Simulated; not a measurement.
# How the conductance of Rh/LiH/Pt changes with thickness, part 2 of 6

How fast does the current through Rh/LiH/Pt fall with each added layer? The lower electrode is Rh fcc(001), the upper one Pt fcc(001); the barrier is LiH rock salt(001) (non-polar). In the first transport cell, after relaxation, the nearest pair of electrode and barrier is Rh–Li at 2.94 Å, along the normal, at the lower face and Pt–Li at 2.93 Å, along the normal, at the upper one. All share a net of side 2.772 Å, which strains the lower electrode by +2.4 %, the upper one by -1.2 % and the barrier by -2.2 %, against typed lattice constants near PBE's. The first steps treat the bulk electrodes alone.

PBE DFT, plane waves, PAW files (the session's first sound run).

So far: The structure; The strained electrode, electrode Rh fcc(001).

## Step 3: Layer spacing of the electrode, electrode Pt fcc(001)

System of this step: Pt. It takes space group I4/mmm (No. 139, tetragonal). The conventional cell has a = 2.772 Å, b = 2.772 Å, c = 4.005 Å, α = 90.00°, β = 90.00°, γ = 90.00°. Nearest to Pt lie 12 Pt at 2.77 to 2.80 Å.

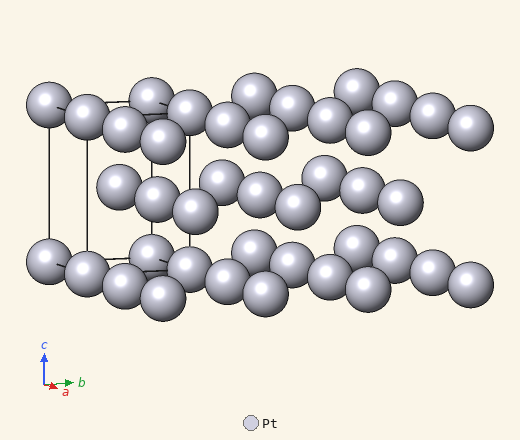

The cell of this step (platinum light grey). 3×3×1 cells are drawn. Some periodic images of atoms are drawn too.

The electrode is held to the junction's net and relaxed along the normal; its spacing is used for the ideal lead layers.

input.yaml

```yaml
crystal:
  lattice:
    - [2.772, 0.0, 0.0]
    - [0.0, 2.772, 0.0]
    - [0.0, 0.0, 4.0048600036]
  atoms:
    - { symbol: Pt, position: [0.0, 0.0, 0.0] }
    - { symbol: Pt, position: [0.5, 0.5, 0.5] }
kpoints:
  mp_grid: { grid: [12, 12, 8] }
scf:
  occupations: { method: fermi_dirac, width: 0.1 }
  max_iter: 150
hamiltonian:
  xc: pbe
relax:
  f_tol: 0.01
  max_steps: 40
  cell: { fix: [a, b, angles] }
```

Launch:

```bash
> dft run input.yaml --threads 4 --pin off --max-ram 12288MiB --backend cpu --events-out ev --progress --plain --runs-dir out
```

Numbers of over 12 decimals in the logs are rounded to 6 here.

What it wrote:

```text
[...]
Crystal: 2 atoms, lattice volume = 30.773 Å³
Basis set: ecut = 420 eV, 617 PW (Γ), exchange–correlation on 40×40×54 points (8 copies of the dense FFT grid, shifted against one another)
Bands: 22, of which v1, the nominal top of the filled ones, is band 18 counted from 1 (17 counted from 0)
Symmetry: 32 space group operations
[...]
k-points: 140 of 1152
[...]
SCF iter   1: F=—  HF=-25046.078729 eV  |F-HF|=—  |Δ(HF+E_count)|=         —  Δρ=3.01e-3  dr2=4.03e-4  ethr=1.77e-3  ⟨swp⟩=4.9  Hψ=11799  notcnv=0
[...]
SCF iter   6: F=-25046.081536 eV  HF=-25046.081536 eV  |F-HF|=1.09e-10  |Δ(HF+E_count)|=  7.68e-10  Δρ=2.83e-6  dr2=1.87e-9  ethr=3.33e-11  ⟨swp⟩=2.0  Hψ=9561  notcnv=0
SCF 1 converged in 6 iterations: F = -25046.081536 eV  dr2 = 1.87e-9
[...]
relax step   1: F+E_penalty+E_count = -25046.08153619 eV  Δ(F+E_penalty+E_count) = +0.000e0 eV  max|allowed force component| = 7.119e-29 eV/Å  Δτ_max = 0.0000 Å  P = +4.752 GPa  Ω = 30.773 Å³  fix = [a, b, alpha, beta, gamma]  reactions: a +5.339, b +5.339 GPa  (6 SCF iters, dr2 threshold 1.00e-7 eV, accepted)
Crystal: 2 atoms, lattice volume = 31.428 Å³
[...]
SCF iter   6: F=-25046.082116 eV  HF=-25046.082116 eV  |F-HF|=1.49e-10  |Δ(HF+E_count)|=   5.05e-9  Δρ=1.88e-6  dr2=8.47e-10  ethr=4.08e-11  ⟨swp⟩=1.9  Hψ=8950  notcnv=0
SCF 2 converged in 6 iterations: F = -25046.082116 eV  dr2 = 8.47e-10
relax step   2: F+E_penalty+E_count = -25046.08211579 eV  Δ(F+E_penalty+E_count) = -5.796e-4 eV  max|allowed force component| = 1.080e-29 eV/Å  Δτ_max = 0.0000 Å  P = -0.510 GPa  Ω = 31.428 Å³  energy of the carried Pulay correction = -2.971e-4 eV  fix = [a, b, alpha, beta, gamma]  reactions: a +0.732, b +0.732 GPa  (6 SCF iters, dr2 threshold 2.00e-7 eV, accepted)
Crystal: 2 atoms, lattice volume = 31.130 Å³
[...]
SCF iter   6: F=-25046.085175 eV  HF=-25046.085175 eV  |F-HF|=1.82e-11  |Δ(HF+E_count)|=  7.06e-10  Δρ=8.05e-7  dr2=1.45e-10  ethr=6.83e-12  ⟨swp⟩=1.0  Hψ=7842  notcnv=0
SCF 3 converged in 6 iterations: F = -25046.085175 eV  dr2 = 1.45e-10
relax step   3: F+E_penalty+E_count = -25046.08517516 eV  Δ(F+E_penalty+E_count) = -3.059e-3 eV  max|allowed force component| = 2.169e-30 eV/Å  Δτ_max = 0.0000 Å  P = +1.785 GPa  Ω = 31.130 Å³  energy of the carried Pulay correction = -1.626e-4 eV  fix = [a, b, alpha, beta, gamma]  reactions: a +2.737, b +2.737 GPa  (6 SCF iters, dr2 threshold 2.00e-7 eV, accepted)
[...]
relax step   4: F+E_penalty+E_count = -25046.08518501 eV  Δ(F+E_penalty+E_count) = -9.849e-6 eV  max|allowed force component| = 1.708e-29 eV/Å  Δτ_max = 0.0000 Å  P = +1.883 GPa  Ω = 31.118 Å³  energy of the carried Pulay correction = -1.571e-4 eV  fix = [a, b, alpha, beta, gamma]  reactions: a +2.822, b +2.822 GPa  (6 SCF iters, dr2 threshold 3.45e-8 eV, accepted)
Basis set: ecut = 420 eV, 617 PW (Γ), exchange–correlation on 40×40×60 points (8 copies of the dense FFT grid, shifted against one another)
[...]
SCF iter   8: F=-25046.085338 eV  HF=-25046.085338 eV  |F-HF|=1.46e-11  |Δ(HF+E_count)|=  1.09e-11  Δρ=3.21e-10  dr2=2.31e-17  ethr=1.00e-12  ⟨swp⟩=1.3  Hψ=6879  notcnv=0
SCF 5 converged in 8 iterations: F = -25046.085338 eV  dr2 = 2.31e-17
relax step   5: F+E_penalty+E_count = -25046.08533828 eV  Δ(F+E_penalty+E_count) = -1.533e-4 eV  max|allowed force component| = 4.043e-30 eV/Å  Δτ_max = 0.0000 Å  P = +1.877 GPa  Ω = 31.118 Å³  fix = [a, b, alpha, beta, gamma]  reactions: a +2.818, b +2.818 GPa  stress off target by 3.68e-3 GPa on what of the cell is left free  SCF on the basis re-selected at this cell (its energy is not comparable with the rows above)  (8 SCF iters)
basis re-selected at this cell: Δ(F+E_penalty+E_count) = -1.533e-4 eV, ΔP = -0.005 GPa vs the last step (what re-selecting the basis moved, of the pressure what is left beyond the Pulay correction that the steps carried, after the strain that the cell walked since its last selection, with what the two solves' SCF thresholds leave and, on support functions, any second-order correction that the steps lacked; it is no measure of the basis error at this ecutwfc). The dense FFT grid was sized anew with the basis: this SCF ran on 20×20×30 points, the steps before it on 20×20×27, so part of this shift can come from that change (see relax.cell in the input reference). [rest of the remark cut]
SCF converged after 8 iterations
Free energy (F): -25046.085338 eV
[...]
Internal energy: -25045.974935 eV  (E = F + TS)
E sigma→0 (E₀):  -25046.030136 eV
Entropy (-TS):   -0.110404 eV (-55.202 meV/atom)
Fermi energy:    22.465537 eV
[...]
--- Stress (GPa, compression-positive) ---
        2.817651      -0.000000       0.000000
       -0.000000       2.817651       0.000000
        0.000000       0.000000      -0.003675
  P = ⅓ Tr σ = 1.8772 GPa (18.772 kbar)
--- Relaxed structure (4 steps of the walk, 4 accepted, 1 SCFs on fresh bases) ---
[...]
cell:  # Å, volume = 31.1178 Å³
    - [2.772, 0, 0.0]
    - [0, 2.772, 0.0]
    - [0.0, 0.0, 4.049701]
  atoms:
    - { symbol: Pt, position: [0.0, 0.0, 0.0] }
    - { symbol: Pt, position: [0.5, 0.5, 0.5] }
```

Elapsed: 4.9 s, on 4 threads of Arm Neoverse V1, shared host; peak memory 0.38 GiB.

Step by step:

```
step  energy less that of the first step (eV)  largest force component (eV/Å)  pressure (GPa)  volume (Å³)
   1                                   0.0000                          0.0000            4.75        30.77
   2                                  -0.0006                          0.0000           -0.51        31.43
   3                                  -0.0036                          0.0000            1.79        31.13
   4                                  -0.0036                          0.0000            1.88        31.12
  5*                                  -0.0038                          0.0000            1.88        31.12
```

Relaxation steps marked * repeat the geometry before them on a plane-wave basis chosen anew for their cell, so energy and pressure can jump there.

Forces are held to the 32 operations that the run works with; a distortion that breaks them can't arise in this run.

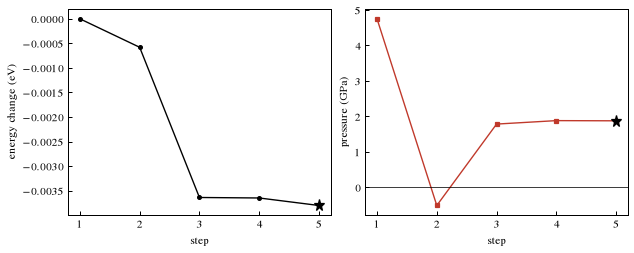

Energy and pressure along the relaxation. Stars mark steps on a basis chosen anew.

```
conventional cell, symmetrised  before  after  change
                         a (Å)   2.772  2.772  +0.0 %
                         b (Å)   2.772  2.772  +0.0 %
                         c (Å)   4.005  4.050  +1.1 %
              volume (Å³/atom)   15.39  15.56  +1.1 %
```

The relaxed structure:

```xyz
2
Lattice="2.7720 0.0000 0.0000 0.0000 2.7720 0.0000 0.0000 0.0000 4.0497" Properties=species:S:1:pos:R:3 pbc="T T T"
Pt    0.0000    0.0000    0.0000
Pt    1.3860    1.3860    2.0249
```

This step gave:

```yaml
free_energy: -25046.0853 eV
fermi_energy: 22.47 eV
pressure: 1.877 GPa
```

(Continued in part 3 of 6.)

[Logs are printed without paths, hosts, clocks, repeated set-up lines and the standing remarks that a program may print on its own settings, such as how far it seeks lower states.]

[Hosts, paths, dates, database ids (printed as entryN), source tags and the programs' standing remarks are cut or masked in the printed files.]
